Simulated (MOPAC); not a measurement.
Run report: C3H4NO, geometry relaxation

C3H4NO, multiplicity 2, computed with PM6-ORG, unrestricted, dispersion built in, COSMO solvent toluene (MOPAC 23.2.5).

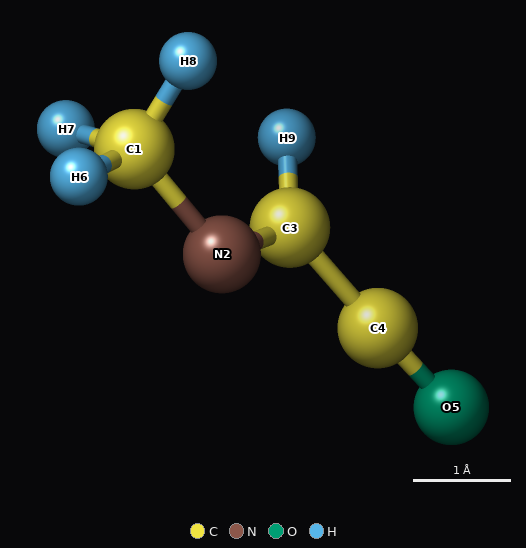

**Figure 1.** The input geometry (ball-and-stick view, seen at a tilt; atoms are numbered from 1 in the order of the input). Bond lengths as drawn: C–C 1.44 Å, C–H 1.09 to 1.10 Å, C–N 1.28 to 1.46 Å and C–O 1.18 Å.

Input (job.mop)
```
PM6-ORG BFGS DOUBLET NOMM EPS=2.37 CYCLES=100 GNORM=5 AUX(PRECISION=6) T=10M THREADS=1


C   1.06521 1 -0.05730 1 -0.05930 1
N   2.52351 1  0.00515 1  0.01622 1
C   2.92760 1  0.78153 1  0.95507 1
C   4.35802 1  0.87883 1  1.07277 1
O   5.52298 1  0.99333 1  1.21127 1
H   0.77329 1 -0.72926 1 -0.87189 1
H   0.63737 1  0.92879 1 -0.27076 1
H   0.63736 1 -0.45013 1  0.86954 1
H   2.29501 1  1.35574 1  1.64942 1
```

Machine: 1 thread of Arm Neoverse N1, 16 GiB of memory available, shared host.

Run as:
```bash
obabel -:"C/N=C/[C]=O" --gen3d -omop -xk "PM6-ORG BFGS DOUBLET NOMM EPS=2.37 CYCLES=100 GNORM=5 AUX(PRECISION=6) T=10M THREADS=1" -O job.mop
mopac job.mop
```

What the program printed
```
MOPAC v23.2.5
PM6-ORG CALCULATION RESULTS

 *  PM6-ORG    - The PM6-ORG Hamiltonian to be used
 *  NOMM       - DO NOT MAKE MM CORRECTION TO CONH BARRIER
 *  DOUBLET    - SPIN STATE DEFINED AS A DOUBLET
 *  EPS=2.37   - USE COSMO IMPLICIT SOLVATION MODEL
 *  BFGS       - USE THE BFGS GEOMETRY OPTIMIZER
 *  THREADS=1  - MULTI-THREADING NOT USED
 *  CYCLES=    - DO A MAXIMUM OF 100 STEPS
 *  GNORM      - EXIT WHEN GRADIENT NORM DROPS BELOW 5.000
 *  AUX        - OUTPUT AUXILIARY INFORMATION
PM6-ORG BFGS DOUBLET NOMM EPS=2.37 CYCLES=100 GNORM=5 AUX(PRECISION=6) T=10M THREADS=1

   ATOM   CHEMICAL          X               Y               Z
  NUMBER   SYMBOL      (ANGSTROMS)     (ANGSTROMS)     (ANGSTROMS)

     1       C          1.06521000  *  -0.05730000  *  -0.05930000  *
     2       N          2.52351000  *   0.00515000  *   0.01622000  *
     3       C          2.92760000  *   0.78153000  *   0.95507000  *
     4       C          4.35802000  *   0.87883000  *   1.07277000  *
     5       O          5.52298000  *   0.99333000  *   1.21127000  *
     6       H          0.77329000  *  -0.72926000  *  -0.87189000  *
     7       H          0.63737000  *   0.92879000  *  -0.27076000  *
     8       H          0.63736000  *  -0.45013000  *   0.86954000  *
     9       H          2.29501000  *   1.35574000  *   1.64942000  *

          CARTESIAN COORDINATES

    NO.       ATOM           X           Y           Z

     1         C          1.0652     -0.0573     -0.0593
     2         N          2.5235      0.0052      0.0162
     3         C          2.9276      0.7815      0.9551
     4         C          4.3580      0.8788      1.0728
     5         O          5.5230      0.9933      1.2113
     6         H          0.7733     -0.7293     -0.8719
     7         H          0.6374      0.9288     -0.2708
     8         H          0.6374     -0.4501      0.8695
     9         H          2.2950      1.3557      1.6494

           Empirical Formula: C3 H4 N O  =     9 atoms

      MOLECULAR POINT GROUP   :   Cs

 DOUBLET STATE CALCULATION

          UHF CALCULATION, NO. OF ALPHA ELECTRONS =   14
                           NO. OF BETA  ELECTRONS =   13

          Geometry optimization using BFGS
 CYCLE:     1 TIME:   0.020 TIME LEFT: 10.00M  GRAD.:    97.471 HEAT:  3.894100
 CYCLE:     2 TIME:   0.020 TIME LEFT: 10.00M  GRAD.:    56.661 HEAT:  3.306750
 CYCLE:     3 TIME:   0.016 TIME LEFT: 10.00M  GRAD.:    45.099 HEAT:  2.999554
 CYCLE:     4 TIME:   0.012 TIME LEFT: 10.00M  GRAD.:    27.110 HEAT:  2.768809
 CYCLE:     5 TIME:   0.008 TIME LEFT: 10.00M  GRAD.:    11.018 HEAT:  2.649736
 CYCLE:     6 TIME:   0.012 TIME LEFT: 10.00M  GRAD.:     9.762 HEAT:  2.559193
 CYCLE:     7 TIME:   0.012 TIME LEFT: 10.00M  GRAD.:    14.411 HEAT:  2.466384
 CYCLE:     8 TIME:   0.012 TIME LEFT: 10.00M  GRAD.:    10.034 HEAT:  2.379746
 TEST ON GRADIENT SATISFIED
PETERS TEST SATISFIED

 -------------------------------------------------------------------------------
 PM6-ORG BFGS DOUBLET NOMM EPS=2.37 CYCLES=100 GNORM=5 AUX(PRECISION=6) T=10M THREADS=1

     PETERS TEST WAS SATISFIED IN BFGS OPTIMIZATION
     SCF FIELD WAS ACHIEVED

                              PM6-ORG CALCULATION

          FINAL HEAT OF FORMATION =          2.35158 KCAL/MOL =       9.83900 KJ/MOL
          VAN DER WAALS AREA      =        110.20 SQUARE ANGSTROMS

          DIELECTRIC ENERGY       =         -0.11664 EV
          COSMO AREA              =        110.20 SQUARE ANGSTROMS
          COSMO VOLUME            =         92.94 CUBIC ANGSTROMS

          GRADIENT NORM           =          2.79640          =       0.93213 PER ATOM
          IONIZATION POTENTIAL    =          8.520126 EV
          ALPHA SOMO LUMO (EV)    =         -8.520  0.006
          BETA  SOMO LUMO (EV)    =        -10.416 -0.115
          NO. OF ALPHA ELECTRONS  =         14
          NO. OF BETA  ELECTRONS  =         13
          MOLECULAR WEIGHT        =         70.0707         POINT GROUP:  Cs

          MOLECULAR DIMENSIONS (Angstroms)

            Atom       Atom       Distance
            H     6    O     5     5.45528
            H     9    H     6     2.07654
            H     8    H     7     1.76668

          SCF CALCULATIONS        =         15

          WALL-CLOCK TIME         =      0.145 SECONDS
          COMPUTATION TIME        =      0.133 SECONDS

       FINAL  POINT  AND  DERIVATIVES

   PARAMETER     ATOM    TYPE            VALUE        GRADIENT
      1          1  C    CARTESIAN X     1.059624      0.716697  KCAL/ANGSTROM
      2          1  C    CARTESIAN Y    -0.063621      0.636149  KCAL/ANGSTROM
      3          1  C    CARTESIAN Z    -0.069302     -0.032574  KCAL/ANGSTROM
      4          2  N    CARTESIAN X     2.506927      1.240695  KCAL/ANGSTROM
      5          2  N    CARTESIAN Y    -0.000328     -0.526823  KCAL/ANGSTROM
      6          2  N    CARTESIAN Z     0.010995     -0.624621  KCAL/ANGSTROM
      7          3  C    CARTESIAN X     2.991841     -0.452174  KCAL/ANGSTROM
      8          3  C    CARTESIAN Y     0.794175     -0.051766  KCAL/ANGSTROM
      9          3  C    CARTESIAN Z     0.967226      0.077994  KCAL/ANGSTROM
     10          4  C    CARTESIAN X     4.353745      1.148598  KCAL/ANGSTROM
     11          4  C    CARTESIAN Y     0.893031      0.032343  KCAL/ANGSTROM
     12          4  C    CARTESIAN Z     1.087712      0.015205  KCAL/ANGSTROM
     13          5  O    CARTESIAN X     5.497294     -1.431572  KCAL/ANGSTROM
     14          5  O    CARTESIAN Y     1.007495      0.050896  KCAL/ANGSTROM
     15          5  O    CARTESIAN Z     1.227288      0.032458  KCAL/ANGSTROM
     16          6  H    CARTESIAN X     0.788684     -0.251373  KCAL/ANGSTROM
     17          6  H    CARTESIAN Y    -0.750745      0.053579  KCAL/ANGSTROM
     18          6  H    CARTESIAN Z    -0.893471      0.091411  KCAL/ANGSTROM
     19          7  H    CARTESIAN X     0.572656     -0.406661  KCAL/ANGSTROM
     20          7  H    CARTESIAN Y     0.906373     -0.315091  KCAL/ANGSTROM
     21          7  H    CARTESIAN Z    -0.286190      0.422776  KCAL/ANGSTROM
     22          8  H    CARTESIAN X     0.569114     -0.638830  KCAL/ANGSTROM
     23          8  H    CARTESIAN Y    -0.450060      0.250701  KCAL/ANGSTROM
     24          8  H    CARTESIAN Z     0.845722      0.226865  KCAL/ANGSTROM
     25          9  H    CARTESIAN X     2.432715      0.074620  KCAL/ANGSTROM
     26          9  H    CARTESIAN Y     1.402528     -0.129989  KCAL/ANGSTROM
     27          9  H    CARTESIAN Z     1.695867     -0.209513  KCAL/ANGSTROM

   ATOM   CHEMICAL          X               Y               Z
  NUMBER   SYMBOL      (ANGSTROMS)     (ANGSTROMS)     (ANGSTROMS)

     1       C          1.05962424  *  -0.06362107  *  -0.06930203  *
     2       N          2.50692706  *  -0.00032831  *   0.01099503  *
     3       C          2.99184128  *   0.79417470  *   0.96722561  *
     4       C          4.35374542  *   0.89303134  *   1.08771189  *
     5       O          5.49729413  *   1.00749454  *   1.22728807  *
     6       H          0.78868420  *  -0.75074527  *  -0.89347138  *
     7       H          0.57265615  *   0.90637289  *  -0.28619044  *
     8       H          0.56911428  *  -0.45006025  *   0.84572206  *
     9       H          2.43271466  *   1.40252835  *   1.69586698  *

                             CARTESIAN COORDINATES

   1    C        1.059624240    -0.063621065    -0.069302025
   2    N        2.506927057    -0.000328306     0.010995034
   3    C        2.991841282     0.794174703     0.967225608
   4    C        4.353745423     0.893031340     1.087711890
   5    O        5.497294131     1.007494540     1.227288074
   6    H        0.788684196    -0.750745274    -0.893471381
   7    H        0.572656150     0.906372893    -0.286190441
   8    H        0.569114277    -0.450060246     0.845722055
   9    H        2.432714656     1.402528353     1.695866982

           Empirical Formula: C3 H4 N O  =     9 atoms

      MOLECULAR POINT GROUP   :   Cs

          ALPHA EIGENVALUES
 -42.51189 -37.58298 -24.76587 -22.82390 -19.30701 -17.55480 -16.63097 -16.48619
 -15.55605 -15.11833 -13.93354 -11.88893 -10.95145  -8.52013   0.00613   0.92428
   1.96162   3.06601   4.09827   4.68714   5.46647   5.77177   5.79737   6.12379

           BETA EIGENVALUES
 -41.35757 -35.54767 -24.61012 -22.60181 -19.14902 -17.35953 -16.28508 -15.81561
 -15.02968 -14.96221 -13.89217 -11.16519 -10.41585  -0.11536   0.40836   2.11517
   2.11981   3.39780   4.20575   5.01000   5.48139   5.77430   5.91147   6.17518

              NET ATOMIC CHARGES AND DIPOLE CONTRIBUTIONS

  ATOM NO.   TYPE          CHARGE      No. of ELECS.   s-Pop       p-Pop
    1          C          -0.033470        4.0335     0.98811     3.04536
    2          N          -0.309251        5.3093     1.82948     3.47978
    3          C          -0.088526        4.0885     1.02364     3.06488
    4          C           0.467079        3.5329     1.05453     2.47839
    5          O          -0.342962        6.3430     1.90327     4.43970
    6          H           0.071064        0.9289     0.92894
    7          H           0.061565        0.9384     0.93844
    8          H           0.061747        0.9383     0.93825
    9          H           0.112753        0.8872     0.88725
 DIPOLE           X         Y         Z       TOTAL
 POINT-CHG.    -2.530     0.655     0.782     2.727
 HYBRID         0.078     0.451     0.540     0.708
 SUM           -2.452     1.105     1.322     2.997

          ATOMIC ORBITAL ELECTRON POPULATIONS

     Atom    s        px        py        pz
    1  C   0.98811   0.87077   1.08622   1.08837
    2  N   1.82948   1.15762   1.15844   1.16371
    3  C   1.02364   0.96196   1.06535   1.03757
    4  C   1.05453   0.84903   0.85107   0.77829
    5  O   1.90327   1.28086   1.60671   1.55212
    6  H   0.92894
    7  H   0.93844
    8  H   0.93825
    9  H   0.88725

                    (SZ)    =    0.500000
                    (S**2)  =    0.870423

          ATOMIC ORBITAL SPIN POPULATIONS

    Atom   Total    s     px     py     pz
         Atomic
    1  C -0.0513 -0.008 -0.025 -0.010 -0.009
    2  N  0.6895  0.016  0.022  0.381  0.269
    3  C -0.3491 -0.019 -0.030 -0.173 -0.127
    4  C  0.4766  0.019  0.018  0.257  0.183
    5  O  0.1686  0.007 -0.015  0.107  0.069
    6  H  0.0026  0.003
    7  H  0.0247  0.025
    8  H  0.0247  0.025
    9  H  0.0137  0.014

 *                    *
 * JOB ENDED NORMALLY *
 *                    *

 TOTAL JOB TIME:             0.15 SECONDS

 == MOPAC DONE ==
```

Trajectory as extended XYZ (Å, eV, eV/Å), 8 frames, from step=0 to step=7
```
9
Properties=species:S:1:pos:R:3:forces:R:3 step=0 energy=0.16886
C     1.0695   -0.0619   -0.0644   -0.3081  -0.5287  -0.5820
N     2.5152   -0.0083    0.0027    0.0628   0.0213   0.0163
C     2.9603    0.7951    0.9688    0.9587   0.0464   0.0586
C     4.3388    0.8971    1.0912   -3.0850  -0.2355  -0.2985
O     5.4673    0.9721    1.1889    2.4061   0.2017   0.2584
H     0.7638   -0.7650   -0.9040    0.2393   0.4664   0.5353
H     0.6237    0.9330   -0.2788   -0.1864  -0.0735  -0.0019
H     0.6232   -0.4568    0.8738   -0.1835   0.0270  -0.0746
H     2.3622    1.3852    1.6767    0.0962   0.0749   0.0883
9
Properties=species:S:1:pos:R:3:forces:R:3 step=1 energy=0.14339
C     1.0683   -0.0618   -0.0644   -0.2027  -0.4937  -0.5570
N     2.5155   -0.0089    0.0021   -0.0388   0.0018  -0.0052
C     2.9649    0.7957    0.9695    0.2776   0.0315   0.0348
C     4.3265    0.8978    1.0920   -1.4909  -0.1522  -0.1886
O     5.4633    0.9711    1.1878    1.5692   0.1540   0.1942
H     0.7653   -0.7636   -0.9028    0.2142   0.4310   0.4942
H     0.6227    0.9319   -0.2784   -0.1733  -0.0504   0.0107
H     0.6220   -0.4562    0.8727   -0.1862   0.0192  -0.0531
H     2.3731    1.3892    1.6802    0.0310   0.0589   0.0701
9
Properties=species:S:1:pos:R:3:forces:R:3 step=2 energy=0.13007
C     1.0674   -0.0648   -0.0676    0.0090   0.0505   0.0721
N     2.5153   -0.0093    0.0016   -0.0151   0.0461   0.0544
C     2.9663    0.7961    0.9700    0.1463   0.0115   0.0078
C     4.3258    0.8977    1.0919   -1.2587  -0.1414  -0.1734
O     5.4639    0.9723    1.1890    1.4213   0.1450   0.1820
H     0.7702   -0.7439   -0.8861   -0.0099  -0.0406  -0.0526
H     0.6208    0.9312   -0.2776   -0.1633  -0.1030  -0.0067
H     0.6198   -0.4556    0.8719   -0.1628   0.0147  -0.1051
H     2.3780    1.3928    1.6835    0.0331   0.0172   0.0216
9
Properties=species:S:1:pos:R:3:forces:R:3 step=3 energy=0.12007
C     1.0673   -0.0644   -0.0673   -0.0731  -0.0152  -0.0035
N     2.5145   -0.0095    0.0014   -0.0632   0.1051   0.1300
C     2.9646    0.7967    0.9704    0.2722  -0.0251  -0.0346
C     4.3249    0.8944    1.0888    0.8054   0.0705   0.0865
O     5.4820    0.9812    1.1985   -0.7424  -0.0337  -0.0419
H     0.7711   -0.7452   -0.8883    0.0079  -0.0002  -0.0039
H     0.6142    0.9286   -0.2767   -0.1278  -0.0956  -0.0103
H     0.6123   -0.4546    0.8690   -0.1206   0.0131  -0.1026
H     2.3816    1.3971    1.6875    0.0417  -0.0189  -0.0196
9
Properties=species:S:1:pos:R:3:forces:R:3 step=4 energy=0.11490
C     1.0666   -0.0648   -0.0673   -0.0476   0.0348   0.0120
N     2.5143   -0.0087    0.0022   -0.0696   0.0927   0.1169
C     2.9682    0.7965    0.9702    0.1674  -0.0658  -0.0849
C     4.3270    0.8950    1.0894    0.3080   0.0138   0.0189
O     5.4780    0.9816    1.1989   -0.1298   0.0153   0.0183
H     0.7720   -0.7445   -0.8881    0.0036  -0.0218  -0.0239
H     0.6107    0.9270   -0.2777   -0.1065  -0.1024  -0.0056
H     0.6090   -0.4540    0.8672   -0.1111   0.0059  -0.0871
H     2.3893    1.3962    1.6868   -0.0145   0.0275   0.0354
9
Properties=species:S:1:pos:R:3:forces:R:3 step=5 energy=0.11098
C     1.0655   -0.0644   -0.0676   -0.0378   0.0289   0.0199
N     2.5135   -0.0072    0.0038   -0.0879   0.0690   0.0894
C     2.9734    0.7957    0.9693   -0.0048   0.0633   0.0639
C     4.3321    0.8949    1.0894   -0.0983  -0.0177  -0.0203
O     5.4784    0.9852    1.2029    0.2807   0.0434   0.0546
H     0.7741   -0.7451   -0.8888    0.0088  -0.0211  -0.0233
H     0.6036    0.9234   -0.2789   -0.0792  -0.0808  -0.0075
H     0.6016   -0.4530    0.8635   -0.0802   0.0039  -0.0755
H     2.3928    1.4009    1.6916    0.0987  -0.0889  -0.1011
9
Properties=species:S:1:pos:R:3:forces:R:3 step=6 energy=0.10695
C     1.0640   -0.0641   -0.0680   -0.0339   0.0264   0.0314
N     2.5121   -0.0052    0.0059   -0.0979   0.0459   0.0593
C     2.9789    0.7953    0.9688    0.0630  -0.0109  -0.0203
C     4.3386    0.8946    1.0891   -0.3342  -0.0413  -0.0505
O     5.4818    0.9910    1.2093    0.4816   0.0542   0.0684
H     0.7775   -0.7457   -0.8894    0.0093  -0.0278  -0.0313
H     0.5941    0.9184   -0.2805   -0.0437  -0.0551  -0.0104
H     0.5916   -0.4518    0.8585   -0.0412   0.0000  -0.0598
H     2.4078    1.3991    1.6906   -0.0030   0.0086   0.0132
9
Properties=species:S:1:pos:R:3:forces:R:3 step=7 energy=0.10320
C     1.0613   -0.0641   -0.0682   -0.0346   0.0264  -0.0101
N     2.5092   -0.0022    0.0090   -0.0864   0.0345   0.0462
C     2.9877    0.7946    0.9679    0.0057  -0.0152  -0.0248
C     4.3482    0.8935    1.0881   -0.2381  -0.0235  -0.0286
O     5.4905    1.0016    1.2208    0.3355   0.0296   0.0376
H     0.7839   -0.7478   -0.8919    0.0124  -0.0188  -0.0156
H     0.5793    0.9107   -0.2837    0.0132  -0.0281  -0.0092
H     0.5764   -0.4499    0.8500    0.0037  -0.0159  -0.0120
H     2.4247    1.4013    1.6938   -0.0114   0.0112   0.0165
```

Summary

```tsv
quantity	value
outcome	converged
heat of formation	2.35 kcal/mol
basis functions	24
largest force	0.064 eV/Å
⟨S²⟩	0.870
dipole moment	3.00 D
peak memory	0.12 GiB
```

Remarks

Settings chosen away from the usual ones: cycles; gnorm; keyword; opt. These settings are looser than, or depart from, a standard set-up, so the numbers are not reference values for this system. ⟨S²⟩ is 0.87 against 0.75 for a pure state: the solution is spin-contaminated. MOPAC's energies along a path are heats of formation.
